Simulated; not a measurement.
**LiB3: single-point calculation**

- system: LiB3 (P6₃/mmc, 8 atoms in the cell)
- method: DFT PBE, scalar-relativistic, plane waves, PAW, no spin polarisation

The structure was made by swapping elements on the sites of another compound; it need not be a known phase. It belongs to a series of runs on one base structure; here: Ni3Sn (D0_19) type (P6_3/mmc, No. 194). Figures and captions count atoms from 1; the log counts them from 0 in places.

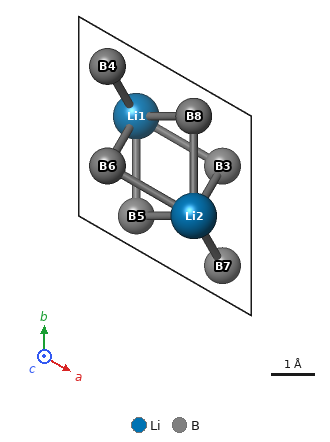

**Figure 1.** The structure as given in the input (ball-and-stick view of the cell of the calculation, along the c axis; atoms are numbered from 1 in the order of the input).

The input:
```yaml
crystal:
  lattice:
    - [4.7404420838, 0.0, 0.0]
    - [-2.3702210419, 4.1053432697, 0.0]
    - [0.0, 0.0, 3.804936186]
  atoms:
    - { symbol: Li, position: [0.3333333333, 0.6666666667, 0.25] }
    - { symbol: Li, position: [0.6666666667, 0.3333333333, 0.75] }
    - { symbol: B, position: [0.833, 0.666, 0.25] }
    - { symbol: B, position: [0.167, 0.833, 0.75] }
    - { symbol: B, position: [0.334, 0.167, 0.25] }
    - { symbol: B, position: [0.167, 0.334, 0.75] }
    - { symbol: B, position: [0.833, 0.167, 0.25] }
    - { symbol: B, position: [0.666, 0.833, 0.75] }
basis:
  ecutwfc: 420
kpoints:
  mp_grid: { grid: [6, 6, 6] }
hamiltonian:
  xc: pbe
scf:
  occupations: { method: gaussian, width: 0.1 }
  lower_state_search: "off"
output:
  forces: true
  stress: true
  eigenvalues: true
```

Run on 1 thread of Intel Xeon @ 2.50GHz (Skylake/Cascade Lake), 192 GiB of memory available, shared host.

Run as:
```bash
dft run input.yaml --threads 1 --pin off --max-ram 2560MiB --backend cpu --events-out ev --progress --plain --runs-dir out
```

Log:
```
Engine: dft, x86_64-unknown-linux-gnu
Pseudopotentials: kind: paw
Pseudopotential: Li, paw, valence charge 3, recommended cutoff 420 eV (normal), Li.paw
Pseudopotential: B, paw, valence charge 3, recommended cutoff 420 eV (normal), B.paw
Functional definition: PBE
  parameter kappa = 0.804
  parameter beta = 0.06672455060314922
  exchange = pbe_x(kappa = kappa, mu = beta*pi^2/3)
  correlation = pbe_c(beta = beta)
Crystal: 8 atoms, lattice volume = 74.048 Å³
Basis set: ecut = 420 eV, 1423 PW (Γ), exchange–correlation on 64×64×54 points (8 copies of the dense FFT grid, shifted against one another)
Bands: 20, of which v1, the nominal top of the filled ones, is band 12 counted from 1 (11 counted from 0)
Symmetry: 24 space group operations
Space group: P63/mmc (ITA 194), of the structure as read, at distance tolerance 4.2e-5 Å
k-points: 28 of 216
Non-local potential: Li, projectors of the file, l = 0: 3, l = 1: 2, l = 2: 1
Non-local potential: B, projectors of the file, l = 0: 2, l = 1: 2, l = 2: 1
PAW form: soft (Blöchl's): semilocal exchange-correlation on the pseudo side does not see the compensation charge
PAW one-centre angular grid: Li, 110 points (default); XC on 64 Gauss nodes
PAW one-centre angular grid: B, 110 points (default); XC on 64 Gauss nodes
Initial density: superposition of atomic densities (neutral atoms: chi_scale 0, normalization atom), corrected by the library's trained network
Initial wavefunctions: pseudopotential atomic-orbital guess
Functional: x = pbe(κ = 0.804, μ = 0.2195149727645171), c = pbe(β = 0.06672455060314922)
SCF iter   1: F=—  HF=-1334.814065 eV  |F-HF|=—  |Δ(HF+E_count)|=         —  Δρ=3.66e-3  dr2=1.32e-2  ethr=1.77e-3  ⟨swp⟩=5.4  Hψ=2651  notcnv=0  defer=2
preconditioner: auto → Kerker (q_TF=auto, 2.261 Å⁻¹)  [metal: Δε(μ)=0.046 eV  Ē_g=8.215 eV  σ=0.100 eV  W_gap=0.25  n_scr=20 (ndim 8)  ℏωp=19.3 eV  f_vac=0.000  D(μ)=1.96/eV (n_scr^D=8)]
SCF iter   2: F=—  HF=-1334.811966 eV  |F-HF|=—  |Δ(HF+E_count)|=   2.10e-3  Δρ=2.22e-3  dr2=4.95e-3  ethr=5.50e-5  ⟨swp⟩=1.0  Hψ=784  notcnv=0  defer=7
SCF iter   3: F=—  HF=-1334.810766 eV  |F-HF|=—  |Δ(HF+E_count)|=   1.20e-3  Δρ=2.52e-4  dr2=2.93e-5  ethr=2.06e-5  ⟨swp⟩=2.3  Hψ=768  notcnv=0  defer=7
SCF iter   4: F=—  HF=-1334.810787 eV  |F-HF|=—  |Δ(HF+E_count)|=   2.12e-5  Δρ=3.35e-5  dr2=5.66e-7  ethr=1.22e-7  ⟨swp⟩=2.3  Hψ=843  notcnv=0  defer=7
iter 5 did not close the SCF: its close was put off for the readings that it lacked (scf_convergence_deferred on its scf_iter line)
SCF iter   5: F=-1334.810787 eV  HF=-1334.810787 eV  |F-HF|=8.91e-9  |Δ(HF+E_count)|=   1.80e-8  Δρ=9.49e-6  dr2=7.26e-8  ethr=2.36e-9  ⟨swp⟩=2.0  Hψ=550  notcnv=0  defer=7
SCF iter   6: F=-1334.810787 eV  HF=-1334.810787 eV  |F-HF|=1.26e-9  |Δ(HF+E_count)|=   3.22e-9  Δρ=2.06e-6  dr2=4.33e-9  ethr=3.03e-10  ⟨swp⟩=5.1  Hψ=2451  notcnv=0
SCF 1 converged in 6 iterations: F = -1334.810787 eV  dr2 = 4.33e-9
  greatest PAW one-centre occupation: 1.000 electrons in one spin orbital (limit 2), on the Li atom at site 1 (counted from 0), in its partial waves of l = 0
SCF converged after 6 iterations
Free energy (F): -1334.810787 eV
Harris-Foulkes:  -1334.810787 eV  (|F-HF|=1.26e-9)
Internal energy: -1334.799895 eV  (E = F + TS)
E sigma→0 (E₀):  -1334.805341 eV
Entropy (-TS):   -0.010893 eV (-1.362 meV/atom)
Fermi energy:    6.694175 eV
--- Per-component energies (eV) ---
  E_band       = -121.934161
  E_kinetic    = 280.290225
  E_local      = -265.638012  (includes V_loc(G=0)·N_el)
  E_nonlocal   = 7.933100
  E_hartree    = 65.601861
  E_xc         = -198.631555
  E_vxc        = -236.364955  (∫ρ·V_xc dr)
  E_paw        = -511.318716  (= ΣΔE_a)
  E_vpaw       = -39.357810  (= ΣTr[D̂ρ^β])
  E_aug_tail   = 0.000020  (compensation charges beyond the density's cutoff)
  E_ewald      = -713.036819
  E_smearing   = -0.010893  (= −TS)
  E_closure    = -0.000000  (closes the sum)
  Σ components = -1334.810787   (vs F -1334.810787, Δ=0.00e0)
--- Forces (eV/Å), atoms counted from 1 ---
  atom   1  Li     0.00000000    -0.00000000     0.00000000
  atom   2  Li     0.00000000     0.00000000     0.00000000
  atom   3  B      0.00000000     0.73650388     0.00000000
  atom   4  B     -0.63783107     0.36825194     0.00000000
  atom   5  B     -0.63783107    -0.36825194     0.00000000
  atom   6  B      0.00000000    -0.73650388     0.00000000
  atom   7  B      0.63783107    -0.36825194     0.00000000
  atom   8  B      0.63783107     0.36825194     0.00000000
  max |Σ_I F_I| component: 3.33e-16 eV/Å
--- Stress (GPa, compression-positive) ---
      -29.344535       0.000000       0.000000
        0.000000     -29.344535       0.000000
        0.000000       0.000000     -31.678096
  P = ⅓ Tr σ = -30.1224 GPa (-301.224 kbar)
--- Band table (eV; the first three rows and the last of 28) ---
  k-point 0: bands = ["-38.5461", "-38.5356", "-5.6350", "0.8874", "0.8874", "1.2771", "1.4799", "1.4799", "1.6344", "1.8486", "5.1854", "7.3296", "7.3296", "8.6823", "8.6823", "9.9102", "9.9102", "10.8371", "10.8371", "11.1789"]
  k-point 1: bands = ["-38.5452", "-38.5361", "-5.4127", "-0.2508", "1.0961", "1.0961", "1.3925", "1.7119", "1.7119", "2.8882", "6.0416", "6.0840", "6.0840", "7.2565", "7.2565", "10.8234", "11.3322", "11.3322", "11.6557", "12.1506"]
  k-point 2: bands = ["-38.5429", "-38.5376", "-4.7473", "-2.1255", "1.7111", "1.7111", "1.7256", "2.3684", "2.3684", "2.7425", "4.4162", "4.4162", "5.3664", "5.3664", "7.9135", "10.1156", "12.2845", "13.3257", "13.3257", "13.4789"]
  k-point 27: bands = ["-38.5400", "-38.5400", "-2.1023", "-2.1023", "-1.6241", "-1.6241", "0.3046", "0.3046", "4.5962", "4.5962", "6.1368", "6.1368", "7.8632", "7.8632", "11.4225", "11.4225", "11.4652", "11.4652", "11.4716", "11.4716"]
```

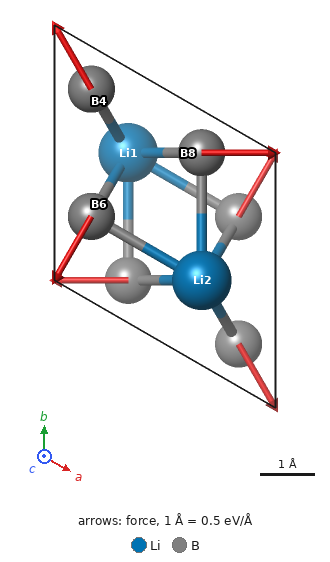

**Figure 2.** Forces on the atoms as red arrows (ball-and-stick view of the cell of the calculation, along the c axis; atoms are numbered from 1 in the order of the input). The largest act on all 6 B atoms (0.74 eV/Å). The geometry is not a stationary point of this energy.

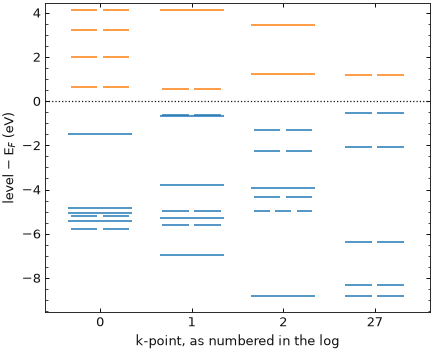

**Figure 3.** Kohn–Sham levels near the Fermi level (dotted) at the few k-points that the log prints; levels within 0.02 eV of each other stand side by side. The system is metallic on the full mesh.

Key numbers:

- outcome: converged
- space group (tolerance 0.01 Å): P6₃/mmc (194)
- electrons treated: 24
- free energy: −1334.8108 eV
- Fermi energy: 6.694 eV
- gap on the k-point mesh: none (metallic)
- pressure: −30.12 GPa
- largest force (length of the vector): 0.737 eV/Å
- wall time: 2.9 s
- peak memory: 0.38 GiB

Notes:

The cell is under a tension of 30 GPa at this level, so it is not at its equilibrium volume.
